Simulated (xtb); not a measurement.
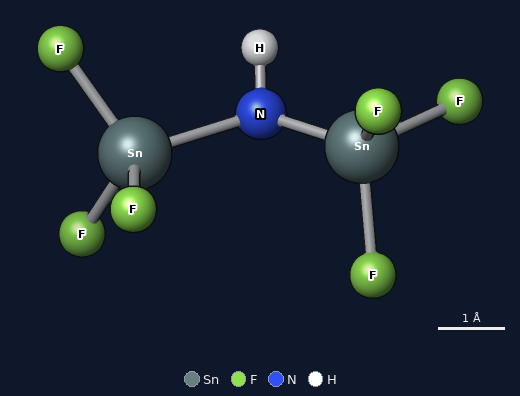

Fig. 1: The input geometry (ball-and-stick view, seen at a tilt). Sticks mark near contacts.

# Run report: Sn2NHF6, geometry relaxation (part 1 of 5)

- system: Sn2NHF6 ((F3Sn)2NH)
- method: GFN2-xTB (xtb 6.7.1)

### The input (start.xyz)
```
10
(F3Sn)2NH
Sn     0.936040     1.024550     1.012610
F      2.711260     0.419990     0.357010
F      1.088350     3.008320     1.044380
F      0.646260     0.464710     2.676340
N     -0.314090     0.724500    -0.418260
Sn    -0.778690    -1.263840    -1.012670
F     -2.738230    -1.475390    -0.970190
F     -0.167140    -1.659600    -2.763990
F     -0.010410    -2.589130     0.073630
H     -1.195770     1.202490    -0.214650
```

Run on 1 thread of Intel Xeon @ 2.50GHz (Skylake/Cascade Lake), 189 GiB of memory available, shared host.

Launch command:
```bash
xtb --opt extreme --chrg 0 --gfn 2 -- start.xyz > out.txt
```

### What the program printed
```
* xtb version 6.7.1
   ID    Z sym.   atoms
    1   50 Sn     1, 6
    2    9 F      2-4, 7-9
    3    7 N      5
    4    1 H      10

           -------------------------------------------------
          |                Calculation Setup                |
           -------------------------------------------------

          program call               : xtb --opt extreme --chrg 0 --gfn 2 -- start.xyz
          coordinate file            : start.xyz
          omp threads                :                     1

molecular fragmentation (1/2 indicates fragments):
1111111121
# atoms in fragment 1/2:     9     1
 fragment masses (1/2) :      347.43       19.00
CMA distance (Bohr)    :   4.887
constraining FC (au)   :  0.0500

           -------------------------------------------------
          |                 G F N 2 - x T B                 |
           -------------------------------------------------

      * Hamiltonian:
        H0-scaling (s, p, d)           1.850000    2.230000    2.230000
        zeta-weighting                 0.500000
      * Dispersion:
        s8                             2.700000
        a1                             0.520000
        a2                             5.000000
        s9                             5.000000
      * Repulsion:
        kExp                           1.500000    1.000000
        rExp                           1.000000
      * Coulomb:
        alpha                          2.000000
        third order                    shell-resolved
        anisotropic                    true
        a3                             3.000000
        a5                             4.000000
        cn-shift                       1.200000
        cn-exp                         4.000000
        max-rad                        5.000000

          ...................................................
          :                      SETUP                      :
          :.................................................:
          :  # basis functions                  49          :
          :  # atomic orbitals                  47          :
          :  # shells                           21          :
          :  # electrons                        56          :
          :  max. iterations                   250          :
          :  Hamiltonian                  GFN2-xTB          :
          :  restarted?                      false          :
          :  GBSA solvation                  false          :
          :  PC potential                    false          :
          :  electronic temp.          300.0000000     K    :
          :  accuracy                    1.0000000          :
          :  -> integral cutoff          0.2500000E+02      :
          :  -> integral neglect         0.1000000E-07      :
          :  -> SCF convergence          0.1000000E-05 Eh   :
          :  -> wf. convergence          0.1000000E-03 e    :
          :  Broyden damping             0.4000000          :
          :  net charge                          0          :
          :  unpaired electrons                  0          :
          ...................................................

 iter      E             dE          RMSdq      gap      omega  full diag
   1    -27.8396713 -0.278397E+02  0.259E+01    2.63       0.0  T
   2    -28.4901907 -0.650519E+00  0.174E+01   12.28       1.0  T
   3    -36.1263506 -0.763616E+01  0.538E+00    2.98       1.0  T
   4    -36.1147228  0.116278E-01  0.394E+00    2.82       1.0  T
   5    -36.0848052  0.299176E-01  0.343E+00    2.57       1.0  T
   6    -36.1417606 -0.569554E-01  0.897E-01    2.65       1.0  T
   7    -36.1478170 -0.605634E-02  0.314E-01    2.61       1.0  T
   8    -36.1480883 -0.271302E-03  0.220E-01    2.59       1.0  T
   9    -36.1482014 -0.113137E-03  0.154E-01    2.62       1.0  T
  10    -36.1482933 -0.918827E-04  0.755E-02    2.60       1.0  T
  11    -36.1483194 -0.260486E-04  0.194E-02    2.60       1.6  T
  12    -36.1483199 -0.577763E-06  0.448E-03    2.60       7.1  T
  13    -36.1483200 -0.600272E-07  0.103E-03    2.60      30.6  T
  14    -36.1483200 -0.492933E-08  0.626E-04    2.60      50.5  T
  15    -36.1483200 -0.841332E-09  0.231E-04    2.60     136.9  T

   *** convergence criteria satisfied after 15 iterations ***

         #    Occupation            Energy/Eh            Energy/eV
      -------------------------------------------------------------
         1        2.0000           -0.9753480             -26.5406
       ...           ...                  ...                  ...
        22        2.0000           -0.5473224             -14.8934
        23        2.0000           -0.5393796             -14.6773
        24        2.0000           -0.5338188             -14.5260
        25        2.0000           -0.5318593             -14.4726
        26        2.0000           -0.5294848             -14.4080
        27        2.0000           -0.5267897             -14.3347
        28        2.0000           -0.5173024             -14.0765 (HOMO)
        29                         -0.4218277             -11.4785 (LUMO)
        30                         -0.3644614              -9.9175
        31                         -0.2128447              -5.7918
        32                         -0.1996678              -5.4332
        33                         -0.1883538              -5.1254
       ...                                ...                  ...
        47                          0.5077938              13.8178
      -------------------------------------------------------------
                  HL-Gap            0.0954747 Eh            2.5980 eV
             Fermi-level           -0.4695650 Eh          -12.7775 eV

 SCC (total)                   0 d,  0 h,  0 min,  0.029 sec
 SCC setup                      ...        0 min,  0.000 sec (  0.669%)
 Dispersion                     ...        0 min,  0.000 sec (  0.453%)
 classical contributions        ...        0 min,  0.000 sec (  0.149%)
 integral evaluation            ...        0 min,  0.004 sec ( 13.846%)
 iterations                     ...        0 min,  0.016 sec ( 56.050%)
 molecular gradient             ...        0 min,  0.008 sec ( 27.336%)
 printout                       ...        0 min,  0.000 sec (  1.340%)

         :::::::::::::::::::::::::::::::::::::::::::::::::::::
         ::                     SUMMARY                     ::
         :::::::::::::::::::::::::::::::::::::::::::::::::::::
         :: total energy             -36.109327585958 Eh    ::
         :: gradient norm              0.092083716272 Eh/a0 ::
         :: HOMO-LUMO gap              2.597998554097 eV    ::
         ::.................................................::
         :: SCC energy               -36.148306037036 Eh    ::
         :: -> isotropic ES            0.008465634811 Eh    ::
         :: -> anisotropic ES          0.002044504333 Eh    ::
         :: -> anisotropic XC         -0.005444995869 Eh    ::
         :: -> dispersion             -0.007924701477 Eh    ::
         :: repulsion energy           0.038978451078 Eh    ::
         :: add. restraining           0.000000000000 Eh    ::
         :: total charge               0.000000000000 e     ::
         :::::::::::::::::::::::::::::::::::::::::::::::::::::

      -----------------------------------------------------------
     |                   =====================                   |
     |                        A N C O P T                        |
     |                   =====================                   |
     |               Approximate Normal Coordinate               |
     |                Rational Function Optimizer                |
      -----------------------------------------------------------
      -----------------------------------------------------------
     |                   =====================                   |
     |                        A N C O P T                        |
     |                   =====================                   |
     |               Approximate Normal Coordinate               |
     |                Rational Function Optimizer                |
      -----------------------------------------------------------

          ...................................................
          :                      SETUP                      :
          :.................................................:
          :   optimization level           extreme          :
          :   max. optcycles                   200          :
          :   ANC micro-cycles                  20          :
          :   degrees of freedom                24          :
          :.................................................:
          :   RF solver                   davidson          :
          :   write xtbopt.log                true          :
          :   linear?                        false          :
          :   energy convergence         0.5000000E-07 Eh   :
          :   grad. convergence          0.5000000E-04 Eh/α :
          :   maxmium RF displ.          1.0000000          :
          :   Hlow (freq-cutoff)         0.1000000E-01      :
          :   Hmax (freq-cutoff)         5.0000000          :
          :   S6 in model hess.         20.0000000          :
          ...................................................

generating ANC from exact Hessian ...
Using Lindh-Hessian (1995)
 Shifting diagonal of input Hessian by    1.0452910525493733E-002
 Lowest  eigenvalues of input Hessian
    0.010000    0.000000    0.000000    0.000000    0.000000    0.000000
    0.000000    0.010520    0.011041    0.014282    0.014997    0.016491
    0.017787    0.021810    0.023663    0.024188    0.027851    0.029564
 Highest eigenvalues
    0.468543    0.557345    0.606997    0.677479    0.968659    1.098493

........................................................................
.............................. CYCLE    1 ..............................
........................................................................

 iter      E             dE          RMSdq      gap      omega  full diag
   1    -36.1483200 -0.361483E+02  0.869E-05    2.60       0.0  T
   2    -36.1483200  0.133014E-10  0.721E-05    2.60     438.6  T
   3    -36.1483200 -0.596998E-10  0.344E-05    2.60     919.1  T
     SCC iter.                  ...        0 min,  0.006 sec
     gradient                   ...        0 min,  0.008 sec
 * total energy  :   -36.1093276 Eh     change       -0.2231459E-09 Eh
   gradient norm :     0.0920830 Eh/α   predicted     0.0000000E+00 (-100.00%)
   displ. norm   :     0.2033689 α      lambda       -0.1362199E-01
   maximum displ.:     0.1071524 α      in ANC's #20, #12, #15, ...

........................................................................
.............................. CYCLE    2 ..............................
........................................................................

 iter      E             dE          RMSdq      gap      omega  full diag
   1    -36.1531077 -0.361531E+02  0.135E+00    2.70       0.0  T
   2    -36.1545507 -0.144303E-02  0.967E-01    2.62       1.0  T
   3    -36.1547972 -0.246499E-03  0.550E-01    2.70       1.0  T
   4    -36.1543436  0.453666E-03  0.454E-01    2.61       1.0  T
   5    -36.1548546 -0.511037E-03  0.930E-02    2.68       1.0  T
   6    -36.1548636 -0.895691E-05  0.714E-02    2.68       1.0  T
   7    -36.1548922 -0.286181E-04  0.245E-02    2.67       1.3  T
   8    -36.1548936 -0.146733E-05  0.448E-03    2.67       7.1  T
   9    -36.1548937 -0.299687E-07  0.328E-03    2.67       9.6  T
  10    -36.1548937 -0.136989E-07  0.153E-03    2.68      20.6  T
  11    -36.1548937 -0.161478E-07  0.196E-04    2.68     161.7  T
  12    -36.1548937  0.895994E-11  0.115E-04    2.68     274.5  T
     SCC iter.                  ...        0 min,  0.010 sec
     gradient                   ...        0 min,  0.004 sec
 * total energy  :   -36.1191951 Eh     change       -0.9867480E-02 Eh
   gradient norm :     0.0448300 Eh/α   predicted    -0.7092689E-02 ( -28.12%)
   displ. norm   :     0.2270433 α      lambda       -0.6369831E-02
   maximum displ.:     0.0918653 α      in ANC's #20, #7, #1, ...

........................................................................
.............................. CYCLE    3 ..............................
........................................................................

 iter      E             dE          RMSdq      gap      omega  full diag
   1    -36.1577357 -0.361577E+02  0.896E-01    2.93       0.0  T
   2    -36.1588066 -0.107093E-02  0.877E-01    2.96       1.0  T
   3    -36.1589359 -0.129298E-03  0.645E-01    2.95       1.0  T
   4    -36.1584126  0.523259E-03  0.332E-01    2.99       1.0  T
   5    -36.1589170 -0.504334E-03  0.813E-02    2.95       1.0  T
   6    -36.1589233 -0.635694E-05  0.684E-02    2.94       1.0  T
   7    -36.1589433 -0.199255E-04  0.250E-02    2.95       1.3  T
   8    -36.1589446 -0.137655E-05  0.704E-03    2.95       4.5  T
   9    -36.1589452 -0.527873E-06  0.255E-03    2.95      12.4  T
  10    -36.1589452 -0.411357E-07  0.143E-03    2.95      22.1  T
  11    -36.1589452 -0.424141E-08  0.163E-04    2.95     194.3  T
  12    -36.1589452  0.436771E-10  0.181E-04    2.95     174.8  T
     SCC iter.                  ...        0 min,  0.008 sec
     gradient                   ...        0 min,  0.005 sec
 * total energy  :   -36.1225051 Eh     change       -0.3310018E-02 Eh
   gradient norm :     0.0111636 Eh/α   predicted    -0.3349095E-02 (   1.18%)
   displ. norm   :     0.0782026 α      lambda       -0.4025122E-03
   maximum displ.:     0.0340971 α      in ANC's #14, #7, #12, ...

........................................................................
.............................. CYCLE    4 ..............................
........................................................................
```

Time and hardware: the xtb run behind this (10 atoms in its input) needed 0.51 s of wall time on one thread of Intel Xeon at 2.5 GHz (Skylake/Cascade Lake). The machine was shared with other jobs.
